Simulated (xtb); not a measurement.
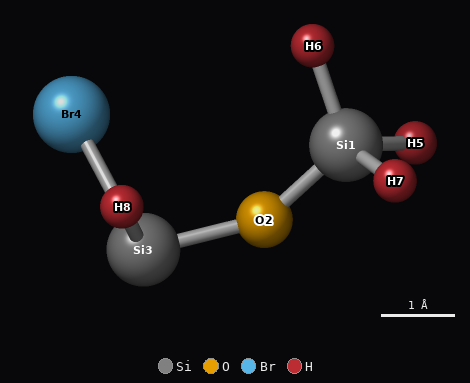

*The input geometry (ball-and-stick view, seen at a tilt; atoms are numbered from 1 in the order of the input).*

Bond lengths as drawn: Br–Si 2.38 Å, H–Si 1.47 to 1.50 Å and O–Si 1.57 to 1.72 Å.

**Run report: Si2H4BrO, energy and gradient calculation**

- system: Si2H4BrO, multiplicity 2
- method: GFN0-xTB (xtb 6.7.1)

The geometry comes from this level: GFN2-xTB.

The program's output
```
* xtb version 6.7.1
   ID    Z sym.   atoms
    1   14 si     1, 3
    2    8 o      2
    3   35 br     4
    4    1 h      5-8

           -------------------------------------------------
          |                Calculation Setup                |
           -------------------------------------------------

          program call               : xtb mol.coord --grad --uhf 1 --gfn0
          coordinate file            : mol.coord
          omp threads                :                     1

########################################################################
[WARNING] Please study the warnings concerning your input carefully
-1- prog_main_parseArguments: The use of '--gfn0' is discouraged, please use '--gfn 0' next time
########################################################################

           -------------------------------------------------
          |                 G F N 0 - x T B                 |
           -------------------------------------------------

      * Hamiltonian:
        H0-scaling (s, p, d)           2.000000    2.486800    2.270000
        zeta-weighting                 1.000000
      * Dispersion:
        s8                             2.850000
        a1                             0.800000
        a2                             4.600000
        s9                             0.000000
      * Repulsion:
        kExp                           1.500000
        rExp                           1.000000
      * Coulomb:
        alpha                          0.000000
        third order                    atomic
        anisotropic                    false
      * Polar bond correction:
        rad-shift                      0.053700
        strength                      -0.012900
        en-exp                         3.484700
        en-scale                       0.509700

          ...................................................
          :                      SETUP                      :
          :.................................................:
          :  # basis functions                  42          :
          :  # atomic orbitals                  39          :
          :  # shells                           19          :
          :  # electrons                        25          :
          :  electronic temp.          300.0000000     K    :
          :  accuracy                    1.0000000          :
          :  -> integral cutoff          0.2500000E+02      :
          :  -> integral neglect         0.1000000E-07      :
          ...................................................
  Checking positiv definite overlap ...  done.

         #    Occupation            Energy/Eh            Energy/eV
      -------------------------------------------------------------
         1        2.0000           -0.7304345             -19.8761
       ...           ...                  ...                  ...
         7        2.0000           -0.4742918             -12.9061
         8        2.0000           -0.4497597             -12.2386
         9        2.0000           -0.4437050             -12.0738
        10        2.0000           -0.4332967             -11.7906
        11        2.0000           -0.4248715             -11.5613
        12        2.0000           -0.4236193             -11.5273
        13        1.0000           -0.3395831              -9.2405 (HOMO)
        14                         -0.2674128              -7.2767 (LUMO)
        15                         -0.2474326              -6.7330
        16                         -0.2154988              -5.8640
        17                         -0.2145943              -5.8394
        18                         -0.1889948              -5.1428
       ...                                ...                  ...
        39                          0.8169201              22.2295
      -------------------------------------------------------------
                  HL-Gap            0.0721703 Eh            1.9639 eV
             Fermi-level            0.0000000 Eh            0.0000 eV

 EHT (total)                   0 d,  0 h,  0 min,  0.002 sec
 EHT setup                      ...        0 min,  0.000 sec (  2.168%)
 Coordination number            ...        0 min,  0.000 sec (  1.024%)
 EEQ model density              ...        0 min,  0.000 sec (  1.151%)
 D4 Dispersion                  ...        0 min,  0.000 sec (  3.140%)
 Integral evaluation            ...        0 min,  0.001 sec ( 30.239%)
 Cholesky factorization         ...        0 min,  0.000 sec (  1.261%)
 Zeroth order Hamiltonian       ...        0 min,  0.000 sec ( 10.044%)
 Gradient calculation           ...        0 min,  0.001 sec ( 46.400%)

         :::::::::::::::::::::::::::::::::::::::::::::::::::::
         ::                     SUMMARY                     ::
         :::::::::::::::::::::::::::::::::::::::::::::::::::::
         :: total energy             -12.765273794285 Eh    ::
         :: gradient norm              0.062850818689 Eh/a0 ::
         :: HOMO-LUMO gap              1.963853150246 eV    ::
         ::.................................................::
         :: H0 energy                -12.684629147294 Eh    ::
         :: repulsion energy           0.069732062551 Eh    ::
         :: electrostat energy        -0.148123586378 Eh    ::
         :: -> Gsolv                   0.000000000000 Eh    ::
         ::    -> Gsasa                0.000000000000 Eh    ::
         ::    -> Gshift               0.000000000000 Eh    ::
         :: dispersion energy         -0.002253123164 Eh    ::
         :: short-range corr.          0.000000000000 Eh    ::
         :: add. restraining           0.000000000000 Eh    ::
         :: total charge              -0.000000000000 e     ::
         :::::::::::::::::::::::::::::::::::::::::::::::::::::

           -------------------------------------------------
          |                Property Printout                |
           -------------------------------------------------

    * Orbital Energies and Occupations

         #    Occupation            Energy/Eh            Energy/eV
      -------------------------------------------------------------
         1        2.0000           -0.7304345             -19.8761
         2        2.0000           -0.6800770             -18.5058
         3        2.0000           -0.6008890             -16.3510
         4        2.0000           -0.5525009             -15.0343
         5        2.0000           -0.4799353             -13.0597
         6        2.0000           -0.4791423             -13.0381
         7        2.0000           -0.4742918             -12.9061
         8        2.0000           -0.4497597             -12.2386
         9        2.0000           -0.4437050             -12.0738
        10        2.0000           -0.4332967             -11.7906
        11        2.0000           -0.4248715             -11.5613
        12        2.0000           -0.4236193             -11.5273
        13        1.0000           -0.3395831              -9.2405 (HOMO)
        14                         -0.2674128              -7.2767 (LUMO)
        15                         -0.2474326              -6.7330
        16                         -0.2154988              -5.8640
        17                         -0.2145943              -5.8394
        18                         -0.1889948              -5.1428
        19                         -0.1150858              -3.1316
        20                         -0.1030705              -2.8047
        21                         -0.1012656              -2.7556
        22                         -0.0915631              -2.4916
        23                         -0.0893880              -2.4324
        24                         -0.0696383              -1.8950
       ...                                ...                  ...
        39                          0.8169201              22.2295
      -------------------------------------------------------------
                  HL-Gap            0.0721703 Eh            1.9639 eV
             Fermi-level            0.0000000 Eh            0.0000 eV

     #   Z          covCN         q      C6AA      α(0)
     1  14 si       3.587     0.633   133.811    21.455
     2   8 o        1.536    -0.659    26.530     6.961
     3  14 si       2.552     0.600   194.871    29.892
     4  35 br       0.810    -0.303   188.805    22.168
     5   1 h        0.916    -0.064     4.453     3.301
     6   1 h        0.917    -0.074     4.748     3.408
     7   1 h        0.914    -0.076     4.795     3.425
     8   1 h        0.906    -0.057     4.269     3.232

 Mol. C6AA /au·bohr⁶  :       2754.252685
 Mol. C8AA /au·bohr⁸  :     140589.334159
 Mol. α(0) /au        :         93.841938

Wiberg/Mayer (AO) data.
largest (>0.10) Wiberg bond orders for each atom

 ---------------------------------------------------------------------------
     #   Z sym  total        # sym  WBO       # sym  WBO       # sym  WBO
 ---------------------------------------------------------------------------
     1  14 si   4.013 --     2 o    1.269     6 h    0.891     5 h    0.887
                             7 h    0.887
     2   8 o    2.346 --     1 si   1.269     3 si   0.990
     3  14 si   2.964 --     2 o    0.990     4 br   0.989     8 h    0.903
     4  35 br   1.070 --     3 si   0.989
     5   1 h    0.907 --     1 si   0.887
     6   1 h    0.907 --     1 si   0.891
     7   1 h    0.905 --     1 si   0.887
     8   1 h    0.972 --     3 si   0.903
 ---------------------------------------------------------------------------

Topologies differ in total number of bonds
Writing topology from bond orders to xtbtopo.mol

 dipole moment from electron density (au)
     X       Y       Z
   1.7949  -1.0848  -0.6764  total (Debye):    5.601

           -------------------------------------------------
          | TOTAL ENERGY              -12.765273794285 Eh   |
          | GRADIENT NORM               0.062850818689 Eh/α |
          | HOMO-LUMO GAP               1.963853150246 eV   |
           -------------------------------------------------

------------------------------------------------------------------------
------------------------------------------------------------------------
 total:
 *  cpu-time:     0 d,  0 h,  0 min,  0.009 sec
 * ratio c/w:     1.000 speedup
 SCF:
 *  cpu-time:     0 d,  0 h,  0 min,  0.002 sec
 * ratio c/w:     0.999 speedup
```

Standard error
```
normal termination of xtb
```

This output came from the following input.

Input file (mol.coord)
```
$coord
      0.291376871156      2.306543015934      0.052099749256  si
      1.023437874575     -0.300938885347     -1.171214457521  o
      0.908844882378     -3.538304298488     -0.956598261547  si
     -3.531161133737     -4.257137219034     -1.024930758213  br
     -0.241790457646      4.047963434300     -2.051108735669  h
     -1.899722775825      2.250928376087      1.757596473992  h
      2.477525435691      3.235211125359      1.524706626393  h
      0.971470406148     -3.744284446072      1.869449363309  h
$end
```

Launch command:
```bash
xtb mol.coord --grad --uhf 1 --gfn0 > mol.out 2> xtb.err
```

Results in brief

| quantity | value |
| --- | --- |
| outcome | converged |
| electrons treated | 25 |
| total energy | −12.765274 hartree |
| dispersion energy | −0.002253 hartree |
| basis functions | 42 |
| largest force | 2.374 eV/Å |
| dipole moment | 5.60 D |
| hardware | 1 thread of Intel Xeon (Granite Rapids), 96 GiB of memory available, shared host |
| peak memory | 0.069 GiB |
